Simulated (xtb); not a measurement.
**GFN2-xTB run of CH4O2Se (SMILES OC(O)[SeH])**

We compute a geometry optimisation of CH4O2Se. 

Program for the calculation: xtb 6.7.1.

5 further runs of the same task are left out: 5 set aside as unsound or not needed.

### 1 The system as given

CH4O2Se: 8 atoms, total charge 0, spin state singlet. As SMILES, `OC(O)[SeH]`. The shape comes from GFN2-xTB, which is rough for such elements, and wasn't checked as a minimum. This is one conformer, not always the lowest. The run starts from this shape.

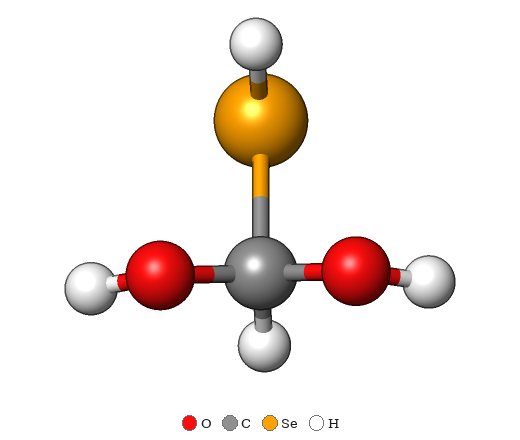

The structure, seen from a chosen angle (oxygen red, carbon grey, selenium orange, hydrogen white).

### 2 A structure relaxation at GFN2-xTB

The input, geom.xyz:

```xyz
8
CH4O2Se
O     -0.63558000     0.91197000    -0.85621000
C      0.14615000     0.35687000     0.11003000
O      1.32307000    -0.01371000    -0.46454000
Se    -0.80001000    -1.32065000     0.88095000
H     -1.42485000     1.30702000    -0.46924000
H      0.27544000     1.00540000     0.99397000
H      1.95889000    -0.28440000     0.20702000
H     -0.84310000    -1.96250000    -0.40198000
```

Command:

```sh
$ xtb geom.xyz --opt vtight > out.txt 2> xtb.err
```

Standard output:

```text
* xtb version 6.7.1
[...]
          :  # basis functions                  26          :
[...]
          :  # electrons                        26          :
[...]
          :  Hamiltonian                  GFN2-xTB          :
[...]
          :  net charge                          0          :
          :  unpaired electrons                  0          :
[...]
   *** convergence criteria satisfied after 11 iterations ***
[...]
   *** GEOMETRY OPTIMIZATION CONVERGED AFTER 4 ITERATIONS ***
[...]
   *** convergence criteria satisfied after 3 iterations ***
[...]
         ::                     SUMMARY                     ::
         :::::::::::::::::::::::::::::::::::::::::::::::::::::
         :: total energy             -15.465137667852 Eh    ::
         :: gradient norm              0.000055596857 Eh/a0 ::
         :: HOMO-LUMO gap              3.876283934497 eV    ::
         ::.................................................::
         :: SCC energy               -15.543046787548 Eh    ::
         :: -> isotropic ES            0.045335279709 Eh    ::
         :: -> anisotropic ES          0.001664837317 Eh    ::
         :: -> anisotropic XC         -0.002236541208 Eh    ::
         :: -> dispersion             -0.003747943213 Eh    ::
         :: repulsion energy           0.077909119696 Eh    ::
         :: add. restraining           0.000000000000 Eh    ::
         :: total charge               0.000000000000 e     ::
         :::::::::::::::::::::::::::::::::::::::::::::::::::::
[...]
        13        2.0000           -0.3852910             -10.4843 (HOMO)
        14                         -0.2428402              -6.6080 (LUMO)
[...]
     #   Z          covCN         q      C6AA      α(0)
     1   8 O        1.665    -0.379    20.440     6.103
     2   6 C        3.565     0.285    16.970     6.000
     3   8 O        1.665    -0.379    20.439     6.103
     4  34 Se       1.875    -0.363   248.227    27.454
     5   1 H        0.805     0.322     0.658     1.274
     6   1 H        0.923     0.016     2.792     2.613
     7   1 H        0.805     0.322     0.658     1.274
     8   1 H        0.925     0.175     1.236     1.739
[...]
     #   Z sym  total        # sym  WBO       # sym  WBO       # sym  WBO
 ---------------------------------------------------------------------------
     1   8 O    2.093 --     2 C    1.066     5 H    0.880
     2   6 C    3.929 --     3 O    1.066     1 O    1.066     6 H    0.944
                             4 Se   0.845
     3   8 O    2.093 --     2 C    1.066     7 H    0.880
     4  34 Se   2.028 --     8 H    0.963     2 C    0.845
     5   1 H    0.896 --     1 O    0.880
     6   1 H    1.000 --     2 C    0.944
     7   1 H    0.896 --     3 O    0.880
     8   1 H    0.969 --     4 Se   0.963
 ---------------------------------------------------------------------------
[...]
molecular dipole:
                 x           y           z       tot (Debye)
 q only:        0.190       0.461       0.139
   full:        0.241       0.672       0.381       2.056
molecular quadrupole (traceless):
[...]
          | TOTAL ENERGY              -15.465137667852 Eh   |
          | GRADIENT NORM               0.000055596857 Eh/α |
          | HOMO-LUMO GAP               3.876283934497 eV   |
           -------------------------------------------------
[...]
```

Standard error:

```text
normal termination of xtb
```

It also wrote xtbopt.xyz:

```text
8
 energy: -15.465137667852 gnorm: 0.000055596857 xtb: 6.7.1
O           -0.63585093868202        0.91137010516721       -0.85642130495269
C            0.14592245346932        0.35649831160244        0.11013191167987
O            1.32328845094686       -0.01331976833686       -0.46457566135580
Se          -0.79939587159839       -1.32090651055760        0.88133218830510
H           -1.42467928240574        1.30769787506086       -0.46951440690929
H            0.27518202087716        1.00502057116784        0.99399130737958
H            1.95918873070436       -0.28415238349239        0.20717353857456
H           -0.84364556331156       -1.96220820061151       -0.40211757272132
```

It took 0.59 s on 1 thread of Intel Xeon at 2.50GHz (Skylake/Cascade Lake), shared host.

Step by step:

| step | energy from the first frame kept (eV) |
| --- | --- |
| 0 | 0.0000 |
| 1 | 0.0000 |
| 2 | 0.0000 |
| 3 | 0.0000 |

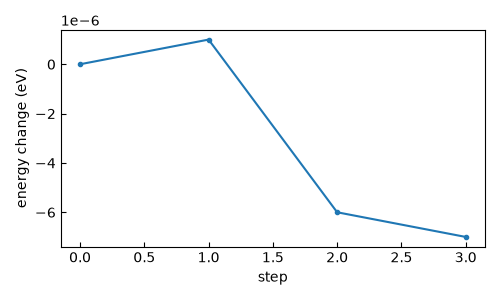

Energy along the run.

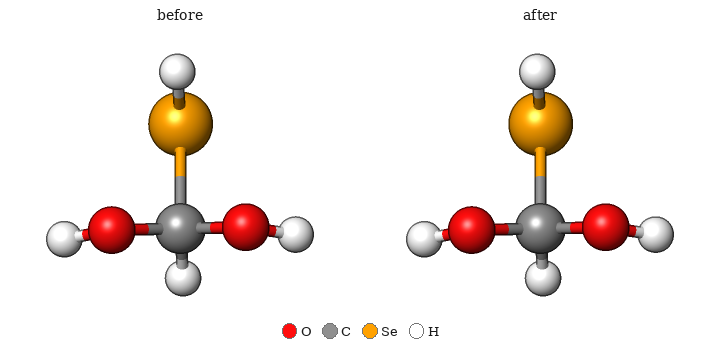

Before and after, at one scale.

After the run. Bond lengths: O1–C2 1.361 Å, C2–O3 1.361 Å, C2–Se4 2.074 Å, O1–H5 0.964 Å, C2–H6 1.104 Å, O3–H7 0.964 Å, Se4–H8 1.435 Å. Angles: O1–C2–O3 107.9°, O1–C2–Se4 109.4°, O3–C2–Se4 109.4°, O1–C2–H6 113.3°, O3–C2–H6 113.4°, Se4–C2–H6 103.3°, C2–O1–H5 110.6°, C2–O3–H7 110.7°, C2–Se4–H8 92.5°.

### 3 Outcome

At GFN2-xTB:

| quantity | value |
| --- | --- |
| total energy at the end | -15.46514 Eh |
| dipole moment | 2.06 D |
| HOMO energy | -10.48 eV |
| LUMO energy | -6.61 eV |
| HOMO–LUMO gap | 3.88 eV |
| dispersion energy | -9.84 kJ/mol |
| mean polarisability (D4 model) | 52.6 bohr³ |

**Reading.** At the final geometry: Bond lengths: O1–C2 1.361 Å, C2–O3 1.361 Å, C2–Se4 2.074 Å, O1–H5 0.964 Å, C2–H6 1.104 Å, O3–H7 0.964 Å, Se4–H8 1.435 Å. Angles: O1–C2–O3 107.9°, O1–C2–Se4 109.4°, O3–C2–Se4 109.4°, O1–C2–H6 113.3°, O3–C2–H6 113.4°, Se4–C2–H6 103.3°, C2–O1–H5 110.6°, C2–O3–H7 110.7°, C2–Se4–H8 92.5°. The optimisation took 4 steps and changed the energy by -0.000 eV. Mulliken charges run from -0.38 on O1 to +0.32 on H5.
